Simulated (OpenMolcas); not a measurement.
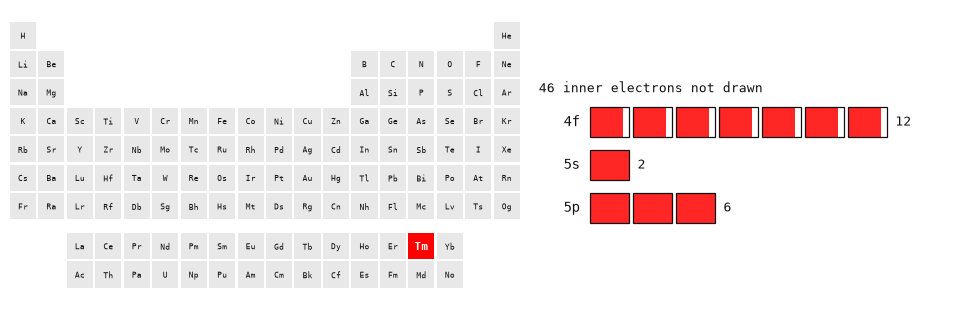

Left, the place of thulium in the periodic table; right, the outer shells of the leading configuration of the lowest level: a box for each of the 2l + 1 orbitals, shaded by the share of the shell that is filled, with the electron count at the right.

# Run report: Tm³⁺ complex, multiconfigurational calculation (part 1 of 2)

System: Tm³⁺ with 2 ligands (F; linear, 1.98 Å), with no charges around it.
Method: state-averaged CASSCF, active space 12 electrons in the shell 4f, basis ANO-RCC-VDZP on the metal and ANO-RCC-VDZP on the ligands, DKH2 scalar Hamiltonian, spin-orbit coupling by RASSI with atomic mean-field integrals (OpenMolcas).

### Input
```
&GATEWAY
Coord
3

Tm 0.0 0.0 0.0
F 0.000000 0.000000 1.980000
F 0.000000 0.000000 -1.980000
Basis=Tm.ANO-RCC-VDZP,F.ANO-RCC-VDZP
Group=XYZ
NoMove
AngMom=0.0 0.0 0.0
AMFI
RICD
&SEWARD
&RASSCF
FileOrb=start.orb
Symmetry=1
Spin=3
nActEl=12 0 0
Inactive=20 17
Ras2=0 7
CIRoot=21 21 1
SDav=21
CIMx=300
Iter=150 100
PrWF=0.3
OrbListing=Nothing
MaxOrb=0
LevShft=1.0
>>> COPY $Project.JobIph JOB001
&RASSCF
FileOrb=start.orb
Symmetry=1
Spin=1
nActEl=12 0 0
Inactive=20 17
Ras2=0 7
CIRoot=28 28 1
SDav=28
CIMx=300
Iter=150 100
PrWF=0.3
OrbListing=Nothing
MaxOrb=0
CIOnly
LevShft=1.0
>>> COPY $Project.JobIph JOB002
&RASSI
NrOfJobIphs=2 21 27
1 2 3 4 5 6 7 8 9 10 11 12 13 14 15 16 17 18 19 20 21
1 2 3 4 5 6 7 8 9 10 11 12 13 14 15 16 17 18 19 20 21 22 23 24 25 26 27
IphNames
JOB001
JOB002
EJob
SpinOrbit
DIPRint=1.0
SOCoupling=1000.0
Subsets=2
Property=9
'ANGMOM' 1 'ANGMOM' 2 'ANGMOM' 3 'MLTPL  1' 1 'MLTPL  1' 2 'MLTPL  1' 3
'AMFI' 1 'AMFI' 2 'AMFI' 3
SOProperty=3
'ANGMOM' 1 'ANGMOM' 2 'ANGMOM' 3
```

The file start.orb holds starting orbitals from an earlier step. A driver script formed the levels outside the program, from RASSI's spin-orbit matrix and the active-space energies, averaged over the components of each term or state.

Command:
```bash
OMP_NUM_THREADS=1 MOLCAS_MEM=2457 MOLCAS_PROJECT=a pymolcas a.inp > a.log  # once for each step of the input, in one work folder
```

### Output (extracts)
```
--- SEWARD ---
Basis set label: TM.ANO-RCC...7S6P4D2F1G.

      Electronic valence basis set:
      ------------------
      Associated Effective Charge  69.000000 au
      Associated Actual Charge     69.000000 au
      Nuclear Model: Point charge

      Shell  nPrim  nBasis  Cartesian Spherical Contaminant
         s      25       7        X
         p      22       6        X
         d      15       4                 X
         f      11       2                 X
         g       4       1                 X
                  Relativistic Douglas-Kroll-Hess integrals:
                    - DKH order of Hamiltonian: 2
                    - DKH order of Properties : 0
                  Atomic mean-field integrals
--- RASSCF ---
Wave function specifications:
      -----------------------------

      Number of closed shell electrons          74
      Number of electrons in active shells      12
      Max number of holes in RAS1 space          0
      Max nr of electrons in RAS3 space          0
      Number of inactive orbitals               37
      Number of active orbitals                  7
      Number of secondary orbitals              52
      Spin quantum number                      1.0
      State symmetry                             1
Orbital specifications:
      -----------------------

      Symmetry species                           1   2
                                                ag  au
      Frozen orbitals                            0   0
      Inactive orbitals                         20  17
      Active orbitals                            0   7
      RAS1 orbitals                              0   0
      RAS2 orbitals                              0   7
      RAS3 orbitals                              0   0
      Secondary orbitals                        30  22
      Deleted orbitals                           0   0
      Number of basis functions                 50  46
      Number of CSFs                            21
      Number of root(s) required                21
      Iter CI   SX   CI       RASSCF       Energy    max ROT     max BLB   max BLB  Level Ln srch  Step   QN
          iter iter root      energy       change     param      element    value   shift minimum  type update
 Nr of preliminary CI iterations:   1
      Total energies have been shifted. Add               -13000.00 au
        1   1    9    0  -753.26190198    0.00E+00  -5.57E-02   21  28 2  4.23E-01*  1.88   0.00    SX    NO
        2   1   10    0  -753.64522978   -3.83E-01* -5.04E-02   20  23 1  2.25E-01*  1.26   0.00    SX    NO
        3   1    9    0  -753.72860740   -8.34E-02* -3.17E-02   20  23 1  1.45E-01*  1.35   0.00    SX    NO
        4   1    9    0  -753.75362797   -2.50E-02* -2.12E-02   20  23 1  8.91E-02*  1.19   0.00    SX    NO
        5   1    9    0  -753.76504525   -1.14E-02* -2.22E-02   20  23 1  6.32E-02*  1.26   0.99    QN   YES
        6   1    9    0  -753.77228409   -7.24E-03*  1.93E-02   19  22 1 -2.84E-02*  1.22   1.93    LS   YES
        7   1    8    0  -753.77450783   -2.22E-03* -4.18E-03   20  41 1  1.47E-02*  1.19   1.07    QN   YES
        8   1    8    0  -753.77496588   -4.58E-04* -3.76E-03   20  41 1  9.02E-03*  1.19   1.92    LS   YES
        9   1    7    0  -753.77510150   -1.36E-04*  2.19E-03   20  35 1 -6.64E-03*  1.19   1.02    QN   YES
       10   1    7    0  -753.77517915   -7.76E-05* -1.44E-03   20  35 1 -4.53E-03*  1.19   1.66    LS   YES
       11   1    7    0  -753.77519387   -1.47E-05*  1.17E-03   20  35 1 -3.13E-03*  1.19   1.01    QN   YES
       12   1    7    0  -753.77520859   -1.47E-05*  1.33E-03   20  35 1 -2.02E-03*  1.19   2.14    LS   YES
       13   1    7    0  -753.77521439   -5.80E-06* -3.38E-04   13  38 2  9.66E-04*  1.19   1.00    QN   YES
       14   1    7    0  -753.77521591   -1.52E-06* -2.78E-04   17  34 2 -5.22E-04*  1.19   1.82    LS   YES
       15   1    6    0  -753.77521629   -3.87E-07* -1.15E-04   13  38 2 -4.91E-04*  1.19   1.00    QN   YES
       16   1    6    0  -753.77521655   -2.52E-07* -9.82E-05   17  34 2 -2.24E-04*  1.19   1.86    LS   YES
       17   1    6    0  -753.77521661   -6.75E-08* -5.35E-05   17  34 2 -1.28E-04*  1.19   1.00    QN   YES
       18   1    6    0  -753.77521666   -4.57E-08* -4.96E-05   13  38 2  6.99E-05   1.19   1.93    LS   YES
       19   1    5    0  -753.77521667   -1.37E-08*  1.55E-05   12  38 1 -5.17E-05   1.19   0.99    QN   YES
       20   1    5    0  -753.77521668   -6.11E-09   1.52E-05   20  41 1  3.16E-05   1.19   1.80    QN   YES
      Convergence after 20 iterations
       21   1    5    0  -753.77521668   -2.04E-09   1.52E-05   20  41 1  9.61E-06   1.19   1.80    QN   YES
      Natural orbitals and occupation numbers for root  1
      sym 2:   1.891497   2.000000   1.891497   1.217005   1.891497   1.217005   1.891497
      Natural orbitals and occupation numbers for root  2
      sym 2:   1.891497   1.217005   1.891497   1.217005   1.891497   2.000000   1.891497
      Natural orbitals and occupation numbers for root  3
      sym 2:   1.670439   1.670439   2.000000   1.342549   1.342549   1.987012   1.987012
::    RASSCF root number  1 Total energy: -13753.81653678
::    RASSCF root number  2 Total energy: -13753.81653678
::    RASSCF root number  3 Total energy: -13753.81645621
::    RASSCF root number  4 Total energy: -13753.81645621
::    RASSCF root number  5 Total energy: -13753.81579556
::    RASSCF root number  6 Total energy: -13753.81371566
::    RASSCF root number  7 Total energy: -13753.81371566
::    RASSCF root number  8 Total energy: -13753.80768091
::    RASSCF root number  9 Total energy: -13753.80768091
::    RASSCF root number 10 Total energy: -13753.80167520
::    RASSCF root number 11 Total energy: -13753.80167520
::    RASSCF root number 12 Total energy: -13753.77869270
::    RASSCF root number 13 Total energy: -13753.77869270
::    RASSCF root number 14 Total energy: -13753.77477655
::    RASSCF root number 15 Total energy: -13753.77477655
::    RASSCF root number 16 Total energy: -13753.77296310
::    RASSCF root number 17 Total energy: -13753.77296310
::    RASSCF root number 18 Total energy: -13753.77094094
::    RASSCF root number 19 Total energy: -13753.64775262
::    RASSCF root number 20 Total energy: -13753.64775262
::    RASSCF root number 21 Total energy: -13753.63231433
--- RASSCF ---
Wave function specifications:
      -----------------------------

      Number of closed shell electrons          74
      Number of electrons in active shells      12
      Max number of holes in RAS1 space          0
      Max nr of electrons in RAS3 space          0
      Number of inactive orbitals               37
      Number of active orbitals                  7
      Number of secondary orbitals              52
      Spin quantum number                      0.0
      State symmetry                             1
Orbital specifications:
      -----------------------

      Symmetry species                           1   2
                                                ag  au
      Frozen orbitals                            0   0
      Inactive orbitals                         20  17
      Active orbitals                            0   7
      RAS1 orbitals                              0   0
      RAS2 orbitals                              0   7
      RAS3 orbitals                              0   0
      Secondary orbitals                        30  22
      Deleted orbitals                           0   0
      Number of basis functions                 50  46
      Number of CSFs                            28
      Number of root(s) required                28
      Iter CI   SX   CI       RASSCF       Energy    max ROT     max BLB   max BLB  Level Ln srch  Step   QN
          iter iter root      energy       change     param      element    value   shift minimum  type update
 Nr of preliminary CI iterations:   1
        1   1    0    0-13753.69063797    0.00E+00   0.00E+00   22  29 2 -7.88E-03*  0.00   0.00    SX    NO
      Natural orbitals and occupation numbers for root  1
      sym 2:   2.000000   1.910593   1.910593   1.178813   1.910593   1.910593   1.178813
      Natural orbitals and occupation numbers for root  2
      sym 2:   1.178813   1.910593   1.910593   1.178813   1.910593   1.910593   2.000000
      Natural orbitals and occupation numbers for root  3
      sym 2:   1.985667   1.407410   1.925928   1.361990   1.985667   1.407410   1.925928
::    RASSCF root number  1 Total energy: -13753.77352115
::    RASSCF root number  2 Total energy: -13753.77352115
::    RASSCF root number  3 Total energy: -13753.77145796
::    RASSCF root number  4 Total energy: -13753.77084138
::    RASSCF root number  5 Total energy: -13753.77084138
::    RASSCF root number  6 Total energy: -13753.77059114
::    RASSCF root number  7 Total energy: -13753.77059114
::    RASSCF root number  8 Total energy: -13753.76742704
::    RASSCF root number  9 Total energy: -13753.76742704
::    RASSCF root number 10 Total energy: -13753.69080031
::    RASSCF root number 11 Total energy: -13753.69080031
::    RASSCF root number 12 Total energy: -13753.67993797
::    RASSCF root number 13 Total energy: -13753.67945998
::    RASSCF root number 14 Total energy: -13753.67945998
::    RASSCF root number 15 Total energy: -13753.66962819
::    RASSCF root number 16 Total energy: -13753.66878855
::    RASSCF root number 17 Total energy: -13753.66878855
::    RASSCF root number 18 Total energy: -13753.66520363
::    RASSCF root number 19 Total energy: -13753.66520363
::    RASSCF root number 20 Total energy: -13753.66003286
::    RASSCF root number 21 Total energy: -13753.66003286
::    RASSCF root number 22 Total energy: -13753.65396550
::    RASSCF root number 23 Total energy: -13753.65396550
::    RASSCF root number 24 Total energy: -13753.64789652
::    RASSCF root number 25 Total energy: -13753.64789652
::    RASSCF root number 26 Total energy: -13753.64172655
::    RASSCF root number 27 Total energy: -13753.64172655
::    RASSCF root number 28 Total energy: -13753.43632995
```

(Continued in part 2.) Outcome of the run: converged.

Timing: the OpenMolcas run behind this (3 atoms in its input) took 16 s (wall time) on one thread of Arm Neoverse V1. The host was shared with other jobs, which can slow a run.
